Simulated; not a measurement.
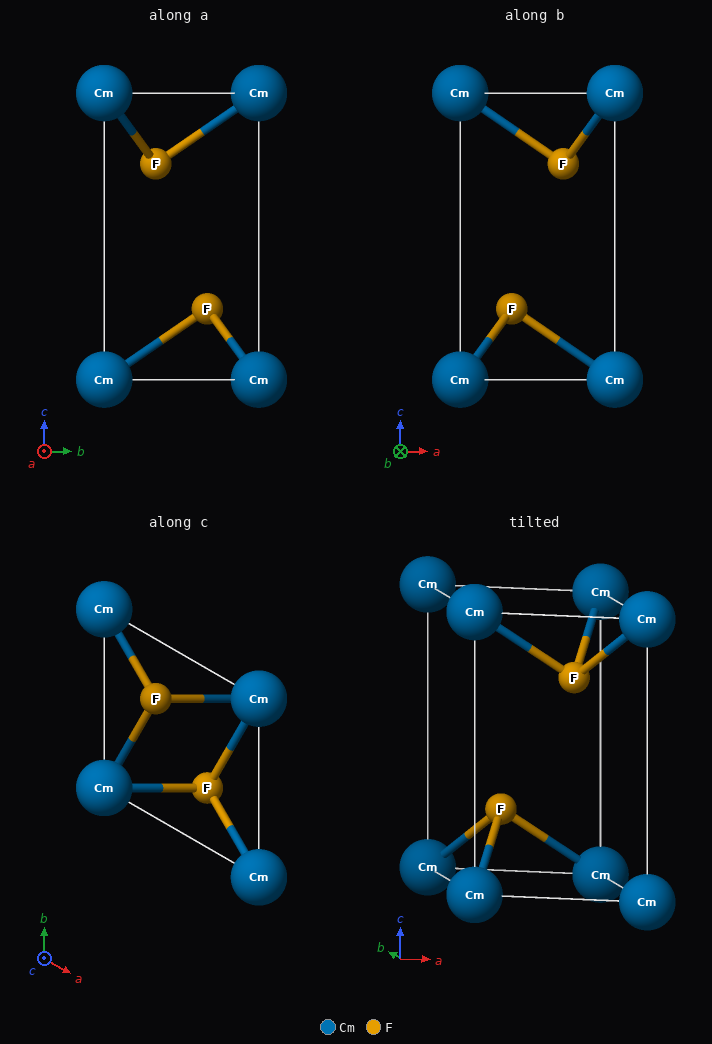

A ball-and-stick rendering, viewed along the a axis, along the b axis, along the c axis and slightly off an axis. Thin lines show the conventional unit cell, with boundary atoms drawn in all their periodic places.

Lattice parameters: a = 3.5437 Å, b = 3.5437 Å, c = 5.6826 Å, α = 90.000°, β = 90.000°, γ = 120.000°.

Question: Put the structure into a CIF with its space group and independent sites, with free fractional coordinates to two decimals.

Answer:
```cif
data_structure
_symmetry_space_group_name_H-M 'P -3 m 1'
_symmetry_Int_Tables_number 164
_cell_length_a 3.5437
_cell_length_b 3.5437
_cell_length_c 5.6826
_cell_angle_alpha 90.000
_cell_angle_beta 90.000
_cell_angle_gamma 120.000
_cell_volume 61.80
loop_
_atom_site_label
_atom_site_type_symbol
_atom_site_symmetry_multiplicity
_atom_site_Wyckoff_symbol
_atom_site_fract_x
_atom_site_fract_y
_atom_site_fract_z
_atom_site_occupancy
Cm1 Cm 1 a 0.00 0.00 0.00 1
F1 F 2 d 0.3333 0.6667 0.25 1
```

Its origin is a structure type filled with these elements by a generator (whether the compound takes this form wasn't checked). It was relaxed at fixed volume with DFT PBE+U, scalar-relativistic, plane waves, PAW.

Run time: the PBE+U fixed-volume relaxation behind this (3 atoms in its input) took 28 s (wall time) on 2 threads of Arm Neoverse V2, with a peak memory of 0.54 GiB. The command was `dft run input.yaml --threads 2 --pin off --max-ram 3072MiB --backend cpu --events-out ev --progress --plain --runs-dir out`. The host was shared with other jobs. The program was a development build.
